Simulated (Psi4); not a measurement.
**Run report: GeH$_{2}$F, energy and gradient calculation**

The run: energy and gradient calculation of GeH$_{2}$F, multiplicity 2, SMILES [F][GeH2]. Method and program: wB97X-D/def2-SVPD, UKS (Psi4 1.11).

The geometry comes from this level: PBE0-D4/def2-TZVP.

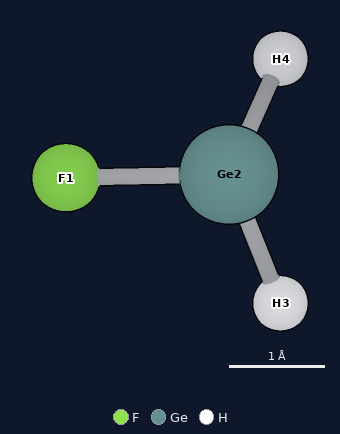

**Figure 1.** The structure (ball-and-stick view, seen on its broad side; atoms are numbered from 1 in the order of the input). Sticks mark near contacts. Bond lengths as drawn: F–Ge 1.75 Å and Ge–H 1.55 Å.

**Input (calc.dat)**
```
memory 1600 mb

molecule {
  0 2
  F      0.138200    -0.585400     1.442000
  Ge     0.305700    -0.223200    -0.257100
  H     -1.078800    -0.527800    -0.882000
  H      0.690400     1.276000    -0.323100
  units angstrom
  symmetry c1
}

set {
  basis     def2-SVPD
  reference uks
  scf_type  df
  soscf     true
}

gradient("wb97x-d")
```

Run as:
```bash
psi4 -i calc.dat -o calc.out -n 1
```

**Log**
```
Psi4 1.11 release

gradient() will perform analytic gradient computation.

   => Loading Basis Set <=

    Name: DEF2-SVPD
    Role: ORBITAL
    Keyword: BASIS

   => WB97X-D: Empirical Dispersion <=

    Chai and Head-Gordon Dispersion Correction

        s6 =       1.000000

         ---------------------------------------------------------
                                   SCF
                              UKS Reference
                        1 Threads,   1525 MiB Core
         ---------------------------------------------------------

  ==> Geometry <==

    Molecular point group: c1
    Full point group: C1

    Geometry (in Angstrom), charge = 0, multiplicity = 2:

       Center              X                  Y                   Z               Mass
    ------------   -----------------  -----------------  -----------------  -----------------
         F           -0.123366163137    -0.302398451271     1.366411279803    18.998403162730
         GE           0.044133836863     0.059801548729    -0.332688720197    73.921177761000
         H           -1.340366163137    -0.244798451271    -0.957588720197     1.007825032230
         H            0.428833836863     1.559001548729    -0.398688720197     1.007825032230

  Running in c1 symmetry.

  Rotational constants: A =      3.79379  B =      0.34899  C =      0.33310 [cm^-1]
  Rotational constants: A = 113734.90387  B =  10462.46471  C =   9985.93974 [MHz]
  Nuclear repulsion =  113.015982835607062

  Charge       = 0
  Multiplicity = 2
  Electrons    = 43
  Nalpha       = 22
  Nbeta        = 21

  ==> Algorithm <==

  SCF Algorithm Type is DF.
  DIIS enabled.
  MOM disabled.
  Fractional occupation disabled.
  Guess Type is SAD.
  Energy threshold   = 1.00e-08
  Density threshold  = 1.00e-08
  Integral threshold = 1.00e-12

  ==> Primary Basis <==

  Basis Set: DEF2-SVPD
    Blend: DEF2-SVPD
    Number of shells: 31
    Number of basis functions: 77
    Number of Cartesian functions: 83
    Spherical Harmonics?: true
    Max angular momentum: 2

  ==> DFT Potential <==

   => LibXC <=

    Version 7.1.2

   => Composite Functional: WB97X-D <=

    wB97X-D Hyb-GGA Exchange-Correlation Functional

    Deriv               =              1
    GGA                 =           TRUE
    Meta                =          FALSE

    Exchange Hybrid     =           TRUE
    MP2 Hybrid          =          FALSE

   => Exchange-Correlation Functionals <=

    1.0000   wB97X-D range-separated functional

   => Exact (HF) Exchange <=

    0.7780            HF,LR [omega = 0.2000]
    0.2220               HF

   => LibXC Density Thresholds  <==

    XC_HYB_GGA_XC_WB97X_D:  1.00E-14

   => Molecular Quadrature <=

    Radial Scheme          =       TREUTLER
    Pruning Scheme         =           NONE
    Nuclear Scheme         =       TREUTLER

    Blocking Scheme        =         OCTREE
    BS radius alpha        =              1
    Pruning alpha          =              1
    Radial Points          =             75
    Spherical Points       =            302
    Total Points           =          88048
    Total Blocks           =            716
    Max Points             =            256
    Max Functions          =             77
    Weights Tolerance      =       1.00E-15

   => Loading Basis Set <=

    Name: (DEF2-SVPD AUX)
    Role: JKFIT
    Keyword: DF_BASIS_SCF

  ==> Integral Setup <==

  DFHelper Memory: AOs need 0.053 GiB; user supplied 0.947 GiB.
  SCF_SUBTYPE=INCORE selected. In-core MEM_DF algorithm will be used.
  Using in-core AOs.

  ==> MemDFJK: Density-Fitted J/K Matrices <==

    J tasked:                   Yes
    K tasked:                   Yes
    wK tasked:                  Yes
    Omega:                2.000E-01
    Memory [MiB]:               970
    Algorithm:                 Core
    Schwarz Cutoff:           1E-12
    Mask sparsity (%):       0.1687
    Fitting Condition:        1E-10

   => Auxiliary Basis Set <=

  Basis Set: (DEF2-SVPD AUX)
    Blend: DEF2-UNIVERSAL-JKFIT
    Number of shells: 97
    Number of basis functions: 379
    Number of Cartesian functions: 504
    Spherical Harmonics?: true
    Max angular momentum: 5

  Cached 100.0% of DFT collocation blocks in 0.170 [GiB].

  Minimum eigenvalue in the overlap matrix is 9.1982171779E-04.
  Reciprocal condition number of the overlap matrix is 1.6401477232E-04.
    Using symmetric orthogonalization.

  ==> Pre-Iterations <==

  SCF Guess: Superposition of Atomic Densities via on-the-fly atomic UHF (no occupation information).

   -------------------------
    Irrep   Nso     Nmo
   -------------------------
     A         77      77
   -------------------------
    Total      77      77
   -------------------------

  ==> Iterations <==

                           Total Energy        Delta E     RMS |[F,P]|

   @DF-UKS iter SAD: -2174.02923425751032   -2.17403e+03   0.00000e+00
   @DF-UKS iter   1: -2176.51139507240805   -2.48216e+00   3.04086e-02 ADIIS/DIIS
   @DF-UKS iter   2: -2176.01815849521608    4.93237e-01   4.35381e-02 ADIIS/DIIS
   @DF-UKS iter   3: -2177.72622937363440   -1.70807e+00   1.26392e-03 ADIIS/DIIS
   @DF-UKS iter   4: -2177.72858536882313   -2.35600e-03   8.29954e-04 SOKS, nmicro=5
   @DF-UKS iter   5: -2177.73001676723334   -1.43140e-03   1.43055e-05 SOKS, nmicro=5
   @DF-UKS iter   6: -2177.73001790924991   -1.14202e-06   7.76530e-07 SOKS, nmicro=5
   @DF-UKS iter   7: -2177.73001791243678   -3.18687e-09   5.26998e-08 SOKS, nmicro=5
   @DF-UKS iter   8: -2177.73001791244815   -1.13687e-11   3.78105e-09 SOKS, nmicro=conv
  Energy and wave function converged.

  ==> Post-Iterations <==

   Electrons on quadrature grid:
      Nalpha   =   21.9999960736 ; deviation = -3.926e-06
      Nbeta    =   20.9999952846 ; deviation = -4.715e-06
      Ntotal   =   42.9999913582 ; deviation = -8.642e-06

   @Spin Contamination Metric:   1.393169737E-03
   @S^2 Expected:                7.500000000E-01
   @S^2 Observed:                7.513931697E-01
   @S   Expected:                5.000000000E-01
   @S   Observed:                5.000000000E-01

    Orbital Energies [Eh]
    ---------------------

    Alpha Occupied:

       1A   -398.996525     2A    -49.967372     3A    -44.480109
       4A    -44.479032     5A    -44.477989     6A    -24.798245
       7A     -6.371656     8A     -4.539804     9A     -4.538164
      10A     -4.533971    11A     -1.362960    12A     -1.350023
      13A     -1.347608    14A     -1.346349    15A     -1.345390
      16A     -1.226060    17A     -0.663757    18A     -0.524954
      19A     -0.515925    20A     -0.504876    21A     -0.436863
      22A     -0.312611

    Alpha Virtual:

      23A      0.053403    24A      0.069168    25A      0.108793
      26A      0.115839    27A      0.169319    28A      0.174911
      29A      0.183421    30A      0.213297    31A      0.234508
      32A      0.243264    33A      0.258816    34A      0.273544
      35A      0.317095    36A      0.317482    37A      0.348060
      38A      0.365053    39A      0.372997    40A      0.400822
      41A      0.411189    42A      0.475711    43A      0.522010
      44A      0.575959    45A      0.581418    46A      0.637222
      47A      0.640161    48A      0.672921    49A      0.721346
      50A      0.770629    51A      0.783287    52A      0.820568
      53A      0.912861    54A      0.925222    55A      0.952619
      56A      1.062404    57A      1.077184    58A      1.495727
      59A      1.501660    60A      1.712035    61A      1.756114
      62A      1.849278    63A      1.875955    64A      1.890108
      65A      1.965735    66A      2.043402    67A      2.140600
      68A      2.572584    69A      2.596137    70A      2.599567
      71A      2.714379    72A      2.763058    73A      3.431355
      74A      3.434163    75A      3.450957    76A      3.469857
      77A      3.575183

    Beta Occupied:

       1A   -398.995130     2A    -49.966346     3A    -44.478412
       4A    -44.477642     5A    -44.477319     6A    -24.795839
       7A     -6.369334     8A     -4.537769     9A     -4.534321
      10A     -4.533152    11A     -1.360823    12A     -1.346648
      13A     -1.346452    14A     -1.343542    15A     -1.342819
      16A     -1.220324    17A     -0.644487    18A     -0.511590
      19A     -0.510967    20A     -0.493775    21A     -0.424422

    Beta Virtual:

      22A     -0.071137    23A      0.058810    24A      0.076002
      25A      0.121616    26A      0.121677    27A      0.175789
      28A      0.176039    29A      0.194325    30A      0.212192
      31A      0.239902    32A      0.250797    33A      0.266600
      34A      0.284584    35A      0.317459    36A      0.320331
      37A      0.349293    38A      0.370908    39A      0.377598
      40A      0.405048    41A      0.418552    42A      0.477921
      43A      0.523449    44A      0.578763    45A      0.582661
      46A      0.648347    47A      0.651477    48A      0.681973
      49A      0.722934    50A      0.778900    51A      0.791920
      52A      0.826138    53A      0.915198    54A      0.927512
      55A      0.956038    56A      1.070752    57A      1.086770
      58A      1.498367    59A      1.508142    60A      1.723718
      61A      1.766217    62A      1.854680    63A      1.884417
      64A      1.900830    65A      1.974850    66A      2.047923
      67A      2.147962    68A      2.575920    69A      2.601368
      70A      2.602546    71A      2.717163    72A      2.767259
      73A      3.436726    74A      3.439299    75A      3.455363
      76A      3.471328    77A      3.579130

    Final Occupation by Irrep:
              A
    DOCC [    21 ]
    SOCC [     1 ]
    NA   [    22 ]
    NB   [    21 ]

  @DF-UKS Final Energy: -2177.73001791244815

   => Energetics <=

    Nuclear Repulsion Energy =            113.0159828356070619
    One-Electron Energy =               -3259.6487519099446217
    Two-Electron Energy =                1035.9064756025034058
    DFT Exchange-Correlation Energy =     -67.0032075714690336
    Empirical Dispersion Energy =          -0.0005168691451327
    VV10 Nonlocal Energy =                  0.0000000000000000
    Total Energy =                      -2177.7300179124476927

  UHF NO Occupations:
  HONO-2 :   20  A 1.9998342
  HONO-1 :   21  A 1.9996298
  HONO-0 :   22  A 1.0000000
  LUNO+0 :   23  A 0.0003702
  LUNO+1 :   24  A 0.0001658
  LUNO+2 :   25  A 0.0001304
  LUNO+3 :   26  A 0.0000118

Computation Completed

Properties will be evaluated at   0.000000,   0.000000,   0.000000 [a0]

Properties computed using the SCF density matrix

 Multipole Moments:

 ------------------------------------------------------------------------------------
     Multipole            Electronic (a.u.)      Nuclear  (a.u.)        Total (a.u.)
 ------------------------------------------------------------------------------------

 L = 1.  Multiply by 2.5417464519 to convert [e a0] to [Debye]
 Dipole X            :          1.2007892           -1.1518731            0.0489160
 Dipole Y            :         -0.7505595            0.9567052            0.2061457
 Dipole Z            :         -1.3781418            0.5581968           -0.8199450
 Magnitude           :                                                    0.8468758

 ------------------------------------------------------------------------------------

	total time  =         11 seconds =       0.18 minutes

         ------------------------------------------------------------
                                   SCF GRAD
         ------------------------------------------------------------

  ==> Geometry <==

    Molecular point group: c1
    Full point group: C1

    Geometry (in Angstrom), charge = 0, multiplicity = 2:

       Center              X                  Y                   Z               Mass
    ------------   -----------------  -----------------  -----------------  -----------------
         F           -0.123366163137    -0.302398451271     1.366411279803    18.998403162730
         GE           0.044133836863     0.059801548729    -0.332688720197    73.921177761000
         H           -1.340366163137    -0.244798451271    -0.957588720197     1.007825032230
         H            0.428833836863     1.559001548729    -0.398688720197     1.007825032230

  Nuclear repulsion =  113.015982835607062

  ==> Basis Set <==

  Basis Set: DEF2-SVPD
    Blend: DEF2-SVPD
    Number of shells: 31
    Number of basis functions: 77
    Number of Cartesian functions: 83
    Spherical Harmonics?: true
    Max angular momentum: 2

  ==> DFJKGrad: Density-Fitted SCF Gradients <==

    Gradient:                    1
    J tasked:                  Yes
    K tasked:                  Yes
    wK tasked:                 Yes
    Omega:               2.000E-01
    Integrals threads:           1
    Memory [MiB]:             1144
    Schwarz Cutoff:          1E-12
    Fitting Condition:       1E-10

   => Auxiliary Basis Set <=

  Basis Set: (DEF2-SVPD AUX)
    Blend: DEF2-UNIVERSAL-JKFIT
    Number of shells: 97
    Number of basis functions: 379
    Number of Cartesian functions: 504
    Spherical Harmonics?: true
    Max angular momentum: 5

  ==> DFT Potential <==

   => LibXC <=

    Version 7.1.2

   => Composite Functional: WB97X-D <=

    wB97X-D Hyb-GGA Exchange-Correlation Functional

    Deriv               =              1
    GGA                 =           TRUE
    Meta                =          FALSE

    Exchange Hybrid     =           TRUE
    MP2 Hybrid          =          FALSE

   => Exchange-Correlation Functionals <=

    1.0000   wB97X-D range-separated functional

   => Exact (HF) Exchange <=

    0.7780            HF,LR [omega = 0.2000]
    0.2220               HF

   => LibXC Density Thresholds  <==

    XC_HYB_GGA_XC_WB97X_D:  1.00E-14

   => Molecular Quadrature <=

    Radial Scheme          =       TREUTLER
    Pruning Scheme         =           NONE
    Nuclear Scheme         =       TREUTLER

    Blocking Scheme        =         OCTREE
    BS radius alpha        =              1
    Pruning alpha          =              1
    Radial Points          =             75
    Spherical Points       =            302
    Total Points           =          88048
    Total Blocks           =            716
    Max Points             =            256
    Max Functions          =             77
    Weights Tolerance      =       1.00E-15

  -Total Gradient:
     Atom            X                  Y                   Z
    ------   -----------------  -----------------  -----------------
       1        0.001294341468     0.001828790865    -0.010003328077
       2       -0.001736299649    -0.002060890893     0.012220866416
       3        0.000021470570    -0.000050262750    -0.000382223582
       4        0.000157964970     0.000076357892    -0.000338353933

	total time  =          1 seconds =       0.02 minutes

    Psi4 run time: 0:00:11.28
```

**Summary**

```json
{"quantity": "outcome", "value": "converged"}
{"quantity": "total energy", "value": "−2177.730018 hartree"}
{"quantity": "dispersion energy", "value": "−0.000517 hartree"}
{"quantity": "basis functions", "value": "77"}
{"quantity": "largest force", "value": "0.644 eV/Å"}
{"quantity": "⟨S²⟩", "value": "0.751"}
{"quantity": "dipole moment", "value": "2.15 D"}
{"quantity": "hardware", "value": "1 thread of Intel Xeon (Granite Rapids), 16 GiB of memory available, shared host"}
{"quantity": "wall time", "value": "12 s"}
{"quantity": "peak memory", "value": "0.44 GiB"}
```
